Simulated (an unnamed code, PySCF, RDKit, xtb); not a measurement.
# Which structure has the formula C2O3?

Given the formula C2O3 and nothing else, which arrangement of the atoms is the most stable in the gas at 298.15 K, and what are its properties?

The funnel: GFN2-xTB relaxations, single points with a density functional, relaxations at B3LYP/6-31G*, harmonic vibrations, and a last energy at a higher level. All values are calculated.

4 further runs of the same task are left out: 4 set aside as unsound or not needed.

### 1 Drawing up candidates

All bonding patterns within simple valence rules are listed by program: one Lewis structure each, at most two rings and one unusual centre or charged pair. O–O, O–halogen and N–halogen bonds and N–N–N chains are not drawn. That gives 5 candidates.

```csv
label,SMILES,spin
c222,O=C1O[C]O1,triplet
c542,O=C=[O+][C-]=O,singlet
c671,o1c2o[c-]1[o+]2,singlet
c792,O=C1O[C]O1,singlet
c954,O=c1oc1=O,singlet
```

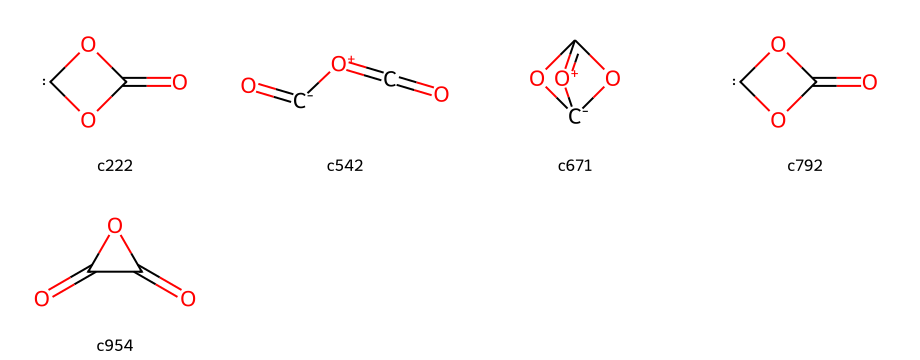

Structural formulas of the candidates.

Candidates are built by distance geometry, with a force field where one applies, in up to four conformers (letters a to d). 6 starts with atoms placed at random are added, to find patterns that the rules miss.

### 2 First filter: tight binding

All 11 starts are relaxed the same way. One of them, c240 (atoms placed at random), in full:

Input file start.xyz:

```xyz
5
c240
C     -1.934440    -0.119210     0.060760
C      0.089340     0.569110    -0.444810
O      0.919250    -0.232070     0.971490
O      1.394030     1.421100    -0.519680
O     -1.384030    -0.759200     1.135420
```

Started as:

```bash
$ xtb start.xyz --gfn 2 --opt
```

Output, cut to the lines that bear on the results:

```text
* xtb version 6.7.1
[...]
          :  # basis functions                  20          :
[...]
          :  # electrons                        26          :
[...]
          :  Hamiltonian                  GFN2-xTB          :
[...]
          :  net charge                          0          :
          :  unpaired electrons                  0          :
[...]
   *** convergence criteria satisfied after 19 iterations ***
[...]
   *** GEOMETRY OPTIMIZATION CONVERGED AFTER 44 ITERATIONS ***
[...]
   *** convergence criteria satisfied after 3 iterations ***
[...]
         ::                     SUMMARY                     ::
         :::::::::::::::::::::::::::::::::::::::::::::::::::::
         :: total energy             -16.431805957835 Eh    ::
         :: gradient norm              0.000434910701 Eh/a0 ::
         :: HOMO-LUMO gap              5.225226278248 eV    ::
         ::.................................................::
         :: SCC energy               -16.623005519499 Eh    ::
         :: -> isotropic ES            0.030451288188 Eh    ::
         :: -> anisotropic ES          0.002637049980 Eh    ::
         :: -> anisotropic XC          0.002681301956 Eh    ::
         :: -> dispersion             -0.001880712552 Eh    ::
         :: repulsion energy           0.191199561663 Eh    ::
         :: add. restraining           0.000000000000 Eh    ::
         :: total charge              -0.000000000000 e     ::
         :::::::::::::::::::::::::::::::::::::::::::::::::::::
[...]
        13        2.0000           -0.4687823             -12.7562 (HOMO)
        14                         -0.2767588              -7.5310 (LUMO)
[...]
     #   Z          covCN         q      C6AA      α(0)
     1   6 C        0.856     0.042    33.846     9.708
     2   6 C        1.711     0.467    21.558     7.517
     3   8 O        0.856    -0.237    18.682     5.795
     4   8 O        0.856    -0.224    18.457     5.760
     5   8 O        0.856    -0.048    15.772     5.324
[...]
     #   Z sym  total        # sym  WBO       # sym  WBO       # sym  WBO
 ---------------------------------------------------------------------------
     1   6 C    2.617 --     5 O    2.607
     2   6 C    3.935 --     4 O    1.977     3 O    1.957
     3   8 O    2.367 --     2 C    1.957     4 O    0.399
     4   8 O    2.379 --     2 C    1.977     3 O    0.399
     5   8 O    2.611 --     1 C    2.607
 ---------------------------------------------------------------------------
[...]
molecular dipole:
                 x           y           z       tot (Debye)
 q only:        0.070       0.080      -0.113
   full:       -0.001      -0.088       0.183       0.516
molecular quadrupole (traceless):
[...]
          | TOTAL ENERGY              -16.431805957835 Eh   |
          | GRADIENT NORM               0.000434910701 Eh/α |
          | HOMO-LUMO GAP               5.225226278248 eV   |
           -------------------------------------------------
[...]
```

### 3 The minima found

11 of the 11 relaxations converged; 3 ended on a minimum already found. 8 distinct structures remain:

```csv
label,start,SMILES after,spin,energy (kcal/mol),note
c899,random and drawn,O=C=O.[C-]#[O+],singlet,-17.3,fell apart
c240,random,O=C=O.[C-]#[O+],singlet,-17.3,fell apart
c397,random,O=C=O.[C-]#[O+],singlet,-17.2,fell apart
c726,random,O=C=O.[C-]#[O+],singlet,-17.0,fell apart
c954a,drawn,O=c1oc1=O,singlet,0.0,
c691,random and drawn,O=C1O[C]O1,singlet,23.7,
c222a,drawn,O=c1oc1=O,triplet,63.6,bonds changed
c671a,drawn,O1C23OC12O3,singlet,104.3,bonds changed
```

GFN2-xTB has no spin polarisation, so it can't rank spin states and is rough for open shells.

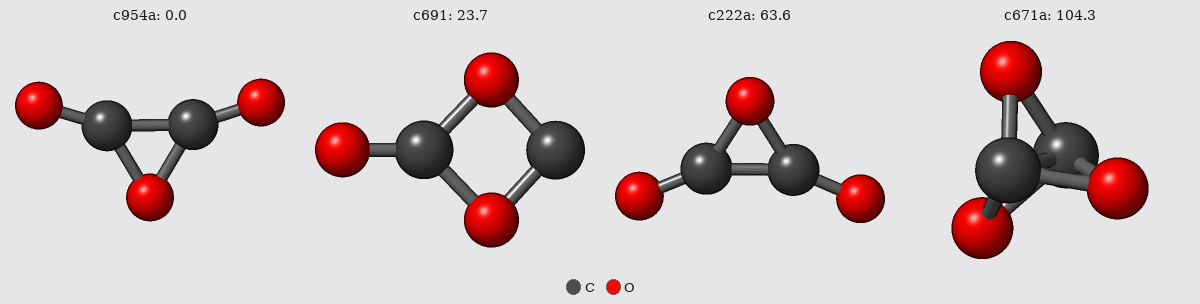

The 4 lowest minima that did not fall apart, with their GFN2-xTB energies in kcal/mol.

### 4 Screening with a density functional

A choice of the minima (the low ones first, few conformers of a pattern, up to a cap) and the lowest that fell apart get a single point at r2SCAN-D4/def2-SVP on the tight-binding geometry, and one at HF/STO-3G for comparison. The lowest singlets are also tried as triplets at the same geometry (label ending in t). The first, c954a:

Input file input.yaml:

```yaml
crystal:
  periodic: [false, false, false]
  atoms:
    - {symbol: C, position_ang: [0.784371, 2.779565, 0.172424]}
    - {symbol: C, position_ang: [2.138124, 2.641393, -0.205387]}
    - {symbol: O, position_ang: [-0.337721, 2.544992, 0.417999]}
    - {symbol: O, position_ang: [1.631852, 3.886100, 0.166852]}
    - {symbol: O, position_ang: [3.160415, 2.188489, -0.557790]}
basis:
  gaussian: {orbitals: def2-SVP}
total_charge: 0
hamiltonian: {xc: r2scan, dispersion: d4}
scf: {lower_state_search: "off"}
```

Started as:

```bash
$ dft run input.yaml --threads 1 --pin off --max-ram 2610MiB --events-out events.jsonl --progress --plain --runs-dir runs
```

Output, cut to the lines that bear on the results:

```text
Warning: RAYON_NUM_THREADS=1 ignored (pool sized by the plan → 1); use --threads N
Functional definition: r2SCAN
  name "r2SCAN"
[...]
745 factors; their error is unknown
[...]
mean field -8202.78096759 eV, -301.4466405144 hartree, gradient 6.3e-6 eV, S^2 0.000000; 0 other end points of the search recorded, 0 dependent functions left out
reference -8202.78097136 eV, -301.4466406528 hartree; 18, 18 occupied and 52, 52 virtual orbitals, 745 factors
Total energy: -8202.80031903 eV, -301.4473516666 hartree
Checks for a lower state left out: stability, starts, cluster_reference, orbital_swaps, neighbouring_geometries, increment
```

It took 2 s on 1 thread of Intel Xeon at 2.50GHz (Skylake/Cascade Lake), shared host.

Relative energies in kcal/mol, each column from its lowest structure that stays in one piece:

```csv
label,SMILES,spin,GFN2-xTB,HF/STO-3G,r2SCAN-D4/def2-SVP
c899,O=C=O.[C-]#[O+],singlet,-17.3,-28.1,-40.0
c954a,O=c1oc1=O,singlet,0.0,17.2,0.0
c691,O=C1O[C]O1,singlet,23.7,0.0,29.3
c222a,O=c1oc1=O,triplet,63.6,73.8,73.8
c691t,O=C1O[C]O1,triplet,–,–,79.1
c671a,O1C23OC12O3,singlet,104.3,94.3,117.9
c671at,O1C23OC12O3,triplet,–,–,180.0
```

### 5 Refinement at B3LYP/6-31G*

3 candidates are relaxed at B3LYP/6-31G* (chosen among the lowest in one piece, with other spins of them). The first, c954a:

Input file input.yaml:

```yaml
crystal:
  periodic: [false, false, false]
  atoms:
    - symbol: C
      position_ang: [0.784371, 2.779565, 0.172424]
    - symbol: C
      position_ang: [2.138124, 2.641393, -0.205387]
    - symbol: O
      position_ang: [-0.337721, 2.544992, 0.417999]
    - symbol: O
      position_ang: [1.631852, 3.886100, 0.166852]
    - symbol: O
      position_ang: [3.160415, 2.188489, -0.557790]
basis:
  gaussian: {orbitals: 6-31G_st_-spherical.json}
hamiltonian: {xc: {name: B3LYP}}
scf: {lower_state_search: "off"}
relax: {f_tol: 0.003}
```

The basis set 6-31G* is read from a file made from the Basis Set Exchange's data (not shown).

Started as:

```bash
$ dft run input.yaml --threads 1 --pin off --max-ram 2610MiB --events-out events.jsonl --progress --plain --runs-dir runs
```

Output, cut to the lines that bear on the results:

```text
Warning: RAYON_NUM_THREADS=1 ignored (pool sized by the plan → 1); use --threads N
[...]
Functional definition: B3LYP
  name "B3LYP"
[...]
723 factors; integrals over basis functions are off by at most 3.5e-4 eV
[...]
mean field -8212.62684956 eV, -301.8084700030 hartree, gradient 1.0e-6 eV, S^2 0.000000; 0 other end points of the search recorded, 0 dependent functions left out
[...]
reference -8212.62696477 eV, -301.8084742366 hartree; 18, 18 occupied and 52, 52 virtual orbitals, 723 factors
relax step   1: F+E_penalty+E_count = -8212.62684956 eV  Δ(F+E_penalty+E_count) = +0.000e0 eV  max|allowed force component| = 1.366e0 eV/Å  Δτ_max = 0.0000 Å  (16 SCF iters, accepted)
[...]
relax step   6: F+E_penalty+E_count = -8212.67060008 eV  Δ(F+E_penalty+E_count) = -1.616e-5 eV  max|allowed force component| = 1.049e-2 eV/Å  Δτ_max = 0.0007 Å  (13 SCF iters, accepted)
[...]
relax step   7: F+E_penalty+E_count = -8212.67060654 eV  Δ(F+E_penalty+E_count) = -6.462e-6 eV  max|allowed force component| = 8.335e-4 eV/Å  Δτ_max = 0.0007 Å  (13 SCF iters, accepted)
Total energy: -8212.67072268 eV, -301.8100823102 hartree
Atom 0 at     0.769128     2.770184     0.174581 Å, force     0.000338    -0.000619    -0.000211 eV/Å
Atom 1 at     2.150195     2.629331    -0.210701 Å, force    -0.000544     0.000833     0.000306 eV/Å
Atom 2 at    -0.363956     2.554202     0.426541 Å, force    -0.000138     0.000174     0.000071 eV/Å
Atom 3 at     1.633272     3.894530     0.168077 Å, force     0.000225    -0.000179    -0.000093 eV/Å
Atom 4 at     3.188403     2.192292    -0.564401 Å, force     0.000118    -0.000210    -0.000073 eV/Å
Dipole moment:    -0.002250    -0.016188    -0.002549 e Å
Checks for a lower state left out: stability, starts, cluster_reference, orbital_swaps, neighbouring_geometries, increment
```

It took 18 s on 1 thread of Intel Xeon at 2.50GHz (Skylake/Cascade Lake), shared host.

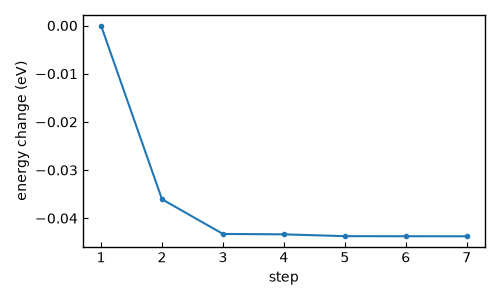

Energy along the run, all evaluated steps.

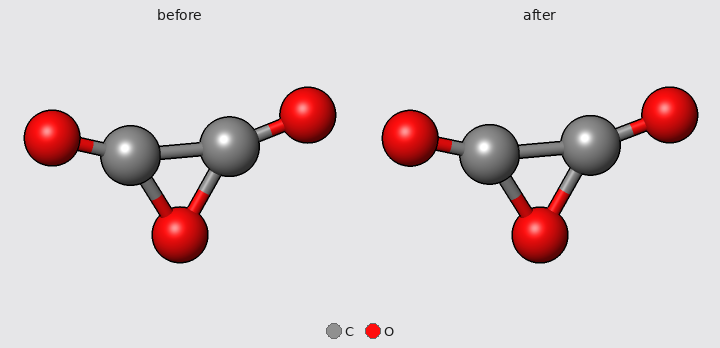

Before and after, at one scale.

After the run. Bond lengths: C1–C2 1.441 Å, C1–O3 1.181 Å, C1–O4 1.418 Å, C2–O4 1.418 Å, C2–O5 1.181 Å. Angles: C1–C2–O4 59.5°, C1–C2–O5 163.6°, O4–C2–O5 136.9°, C2–C1–O3 163.6°, C2–C1–O4 59.5°, O3–C1–O4 137.0°, C1–O4–C2 61.1°.

### 6 Ranking at B3LYP/6-31G*

```csv
label,spin,r2SCAN-D4/def2-SVP (kcal/mol),"B3LYP/6-31G*, relaxed (kcal/mol)",time
c954a,singlet,0.0,0.0,18 s
c691,singlet,29.3,24.0,17 s
c222a,triplet,73.8,75.8,36 s
```

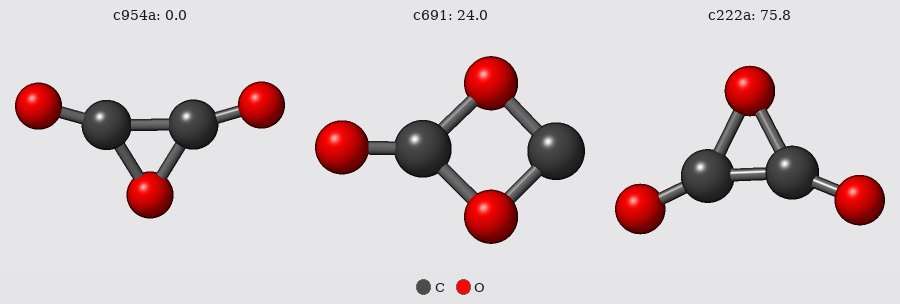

The relaxed structures, with energies at B3LYP/6-31G* in kcal/mol.

### 7 Harmonic analysis of the finalists

The lowest few in one piece go on as finalists. Harmonic vibrations at B3LYP/6-31G* test each finalist and give the zero-point energy and the thermal terms. The first, c954a:

Input file input.yaml:

```yaml
crystal:
  periodic: [false, false, false]
  atoms:
    - {symbol: C, position_ang: [0.769128, 2.770184, 0.174581]}
    - {symbol: C, position_ang: [2.150195, 2.629331, -0.210701]}
    - {symbol: O, position_ang: [-0.363956, 2.554202, 0.426541]}
    - {symbol: O, position_ang: [1.633272, 3.894530, 0.168077]}
    - {symbol: O, position_ang: [3.188403, 2.192292, -0.564401]}
basis:
  gaussian: {orbitals: 6-31G_st_-spherical.json}
magnetization: {spin_polarized: false, initial_magnetization: 0}
hamiltonian: {xc: {name: B3LYP}}
scf: {lower_state_search: "off"}
phonons: {}
```

The basis set 6-31G* is read from a file made from the Basis Set Exchange's data (not shown).

Started as:

```bash
$ dft run input.yaml --threads 1 --pin off --max-ram 2610MiB --events-out events.jsonl --progress --plain --runs-dir runs
```

Output, cut to the lines that bear on the results:

```text
Warning: RAYON_NUM_THREADS=1 ignored (pool sized by the plan → 1); use --threads N
Functional definition: B3LYP
  name "B3LYP"
[...]
724 factors; integrals over basis functions are off by at most 3.8e-4 eV
[...]
mean field -8212.67060538 eV, -301.8100779997 hartree, gradient 1.7e-6 eV, S^2 0.000000; 0 other end points of the search recorded, 0 dependent functions left out
[...]
reference -8212.67072152 eV, -301.8100822676 hartree; 18, 18 occupied and 52, 52 virtual orbitals, 724 factors
[...]
724 factors; integrals over basis functions are off by at most 3.8e-4 eV
mean field -8212.67022134 eV, -301.8100638866 hartree, gradient 2.8e-6 eV, S^2 0.000000; 0 other end points of the search recorded, 0 dependent functions left out
[...]
reference -8212.67033749 eV, -301.8100681547 hartree; 18, 18 occupied and 52, 52 virtual orbitals, 724 factors
[...]
724 factors; integrals over basis functions are off by at most 3.8e-4 eV
[...]
mean field -8212.67057262 eV, -301.8100767958 hartree, gradient 1.4e-6 eV, S^2 0.000000; 0 other end points of the search recorded, 0 dependent functions left out
[...]
reference -8212.67068877 eV, -301.8100810641 hartree; 18, 18 occupied and 52, 52 virtual orbitals, 724 factors
Total energy: -8212.67072152 eV, -301.8100822676 hartree
Atom 0 at     0.769128     2.770184     0.174581 Å, force     0.000327    -0.000618    -0.000204 eV/Å
Atom 1 at     2.150195     2.629331    -0.210701 Å, force    -0.000512     0.000821     0.000291 eV/Å
Atom 2 at    -0.363956     2.554202     0.426541 Å, force    -0.000140     0.000173     0.000070 eV/Å
Atom 3 at     1.633272     3.894530     0.168077 Å, force     0.000227    -0.000175    -0.000093 eV/Å
Atom 4 at     3.188403     2.192292    -0.564401 Å, force     0.000098    -0.000200    -0.000064 eV/Å
Dipole moment:    -0.002250    -0.016188    -0.002548 e Å
Vibrations: 341.76 344.46 426.41 641.53 656.83 863.57 1163.00 1896.36 2153.73 cm⁻¹, zero-point energy 0.526166 eV
Checks for a lower state left out: stability, starts, cluster_reference, orbital_swaps, neighbouring_geometries, increment
```

It took 58 s on 1 thread of Intel Xeon at 2.50GHz (Skylake/Cascade Lake), shared host.

### 8 Thermal terms of the finalists

At 298.15 K and 1 atm, ideal gas, rigid rotor and harmonic oscillator:

```csv
label,SMILES,spin,point group,lowest mode (cm⁻¹),zero-point (kcal/mol),G − E (kcal/mol)
c954a,O=c1oc1=O,singlet,C2v,342,12.1,-4.4
c691,O=C1O[C]O1,singlet,C2v,259,12.0,-4.3
c222a,[O][C]1[O][C]1[O] ‡,triplet,C2v,82,9.5,-8.9
```

‡ marks the bonded skeleton alone, with all bonds drawn single: no Lewis structure was assigned that passes a check against the bond lengths.

### 9 Last filter: a higher level

Each finalist gets a single point at CCSD(T)/def2-TZVPP.

c954a, CCSD(T)/def2-TZVPP:

Changes to input.yaml since step 7:

```diff
@@ -9,6 +9,6 @@
 basis:
-  gaussian: {orbitals: 6-31G_st_-spherical.json}
-magnetization: {spin_polarized: false, initial_magnetization: 0}
-hamiltonian: {xc: {name: B3LYP}}
-scf: {lower_state_search: "off"}
-phonons: {}
+  gaussian:
+    orbitals: def2-TZVPP
+correlation:
+  method: ccsd_t
+  frozen_orbitals: {O: 1, C: 1}
```

Started as:

```bash
$ dft run input.yaml --threads 1 --pin off --max-ram 2610MiB --events-out events.jsonl --progress --plain --runs-dir runs
```

Output, cut to the lines that bear on the results:

```text
Warning: RAYON_NUM_THREADS=1 ignored (pool sized by the plan → 1); use --threads N
Functional definition: HF
  name "HF"
[...]
1018 factors; integrals over basis functions are off by at most 1.1e-3 eV
[...]
mean field -8173.57460943 eV, -300.3733266488 hartree, gradient 2.1e-6 eV, S^2 0.000000; 0 other end points of the search recorded, 0 dependent functions left out
5 core orbitals not correlated: weight in the atoms' cores, before any rotation towards them, 1.000 or more for the frozen orbitals, at most 0.000 for the correlated occupied ones
reference -8173.57460943 eV, -300.3733266488 hartree; 13, 13 occupied and 137, 137 virtual orbitals, 1018 factors
second order -27.12913106 eV of doubles, -0.00000000 eV of singles
cycle   1  -25.59932576 eV  change     1.5e0 eV  update   1.6e-1
[...]
cycle  10  -26.68036850 eV  change    1.9e-5 eV  update   2.3e-5
perturbative correction -1.38061783 eV, -0.0507367696 hartree
Total energy: -8201.63559577 eV, -301.4045488762 hartree
```

It took 56 s on 1 thread of Intel Xeon at 2.50GHz (Skylake/Cascade Lake), shared host; peak memory 0.89 GiB.

### 10 c691 at CCSD(T)/def2-TZVPP

Input file input.yaml:

```yaml
crystal:
  periodic: [false, false, false]
  atoms:
    - {symbol: C, position_ang: [-0.699094, -0.019557, 0.016310]}
    - {symbol: C, position_ang: [0.245800, -1.544919, 0.732745]}
    - {symbol: O, position_ang: [-0.580603, -1.372331, -0.353472]}
    - {symbol: O, position_ang: [0.149877, -0.228146, 1.119310]}
    - {symbol: O, position_ang: [-1.271809, 0.904613, -0.417455]}
basis:
  gaussian: {orbitals: def2-TZVPP}
correlation: {method: ccsd_t, frozen_orbitals: {O: 1, C: 1}}
```

Started as:

```bash
$ dft run input.yaml --threads 1 --pin off --max-ram 2610MiB --events-out events.jsonl --progress --plain --runs-dir runs
```

Output, cut to the lines that bear on the results:

```text
Warning: RAYON_NUM_THREADS=1 ignored (pool sized by the plan → 1); use --threads N
Functional definition: HF
  name "HF"
[...]
1031 factors; integrals over basis functions are off by at most 5.9e-4 eV
[...]
mean field -8173.22696784 eV, -300.3605510560 hartree, gradient 1.2e-6 eV, S^2 0.000000; 0 other end points of the search recorded, 0 dependent functions left out; unrestricted orbitals would lower it
5 core orbitals not correlated: weight in the atoms' cores, before any rotation towards them, 1.000 or more for the frozen orbitals, at most 0.000 for the correlated occupied ones
reference -8173.22696784 eV, -300.3605510560 hartree; 13, 13 occupied and 137, 137 virtual orbitals, 1031 factors
second order -26.21156423 eV of doubles, -0.00000000 eV of singles
cycle   1  -25.27313156 eV  change    9.4e-1 eV  update   1.4e-1
[...]
cycle  12  -26.24394230 eV  change   -1.5e-5 eV  update   3.2e-6
perturbative correction -1.27771764 eV, -0.0469552570 hartree
Total energy: -8200.74862777 eV, -301.3719534036 hartree
```

Run time: 1.8 min. Hardware: 1 thread of Intel Xeon at 2.50GHz (Skylake/Cascade Lake), shared host; peak memory 1.2 GiB.

Not all finalists finished at this level, so the ranking falls back on B3LYP/6-31G*.

For c691 the log finds that unrestricted Hartree-Fock orbitals lie lower, a sign to watch the closed-shell reference there.

### 11 Putting it together

Energies in kcal/mol from c954a; G adds the thermal terms to the B3LYP/6-31G* energy. The columns left of the relaxed level are at the tight-binding geometries.

```csv
label,SMILES,spin,HF/STO-3G,r2SCAN-D4/def2-SVP,B3LYP/6-31G*,G,share at equilibrium,T1
c954a,O=c1oc1=O,singlet,0.0,0.0,0.0,0.0,100.0 %,0.020
c691,O=C1O[C]O1,singlet,-17.2,29.3,24.0,24.1,< 0.1 %,0.020
c222a,[O][C]1[O][C]1[O] ‡,triplet,56.7,73.8,75.8,71.3,< 0.1 %,–
```

‡ marks the bonded skeleton alone, with all bonds drawn single: no Lewis structure was assigned that passes a check against the bond lengths.

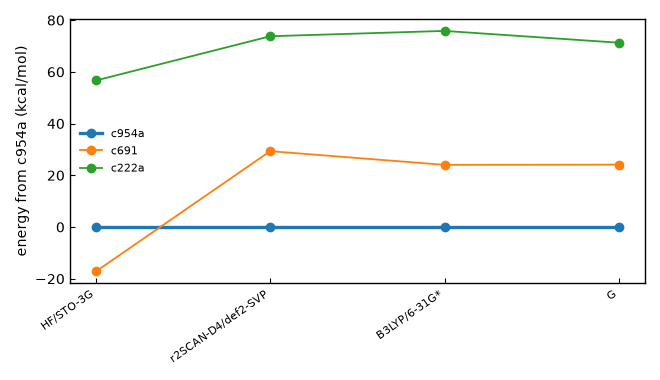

The finalists at each level, measured from c954a.

Lowest found: c954a, `O=c1oc1=O`, a singlet of point group C2v. Bond lengths: C1–C2 1.441 Å, C1–O3 1.181 Å, C1–O4 1.418 Å, C2–O4 1.418 Å, C2–O5 1.181 Å. Angles: C1–C2–O4 59.5°, C1–C2–O5 163.6°, O4–C2–O5 136.9°, C2–C1–O3 163.6°, C2–C1–O4 59.5°, O3–C1–O4 137.0°, C1–O4–C2 61.1°.

```xyz
5

C     0.7691    2.7702    0.1746
C     2.1502    2.6293   -0.2107
O    -0.3640    2.5542    0.4265
O     1.6333    3.8945    0.1681
O     3.1884    2.1923   -0.5644
```

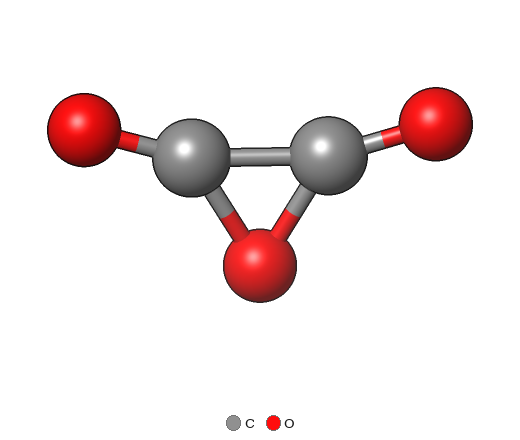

The lowest structure found, seen from a chosen angle (carbon grey, oxygen red).

(Part 1 of 2 ends here.)
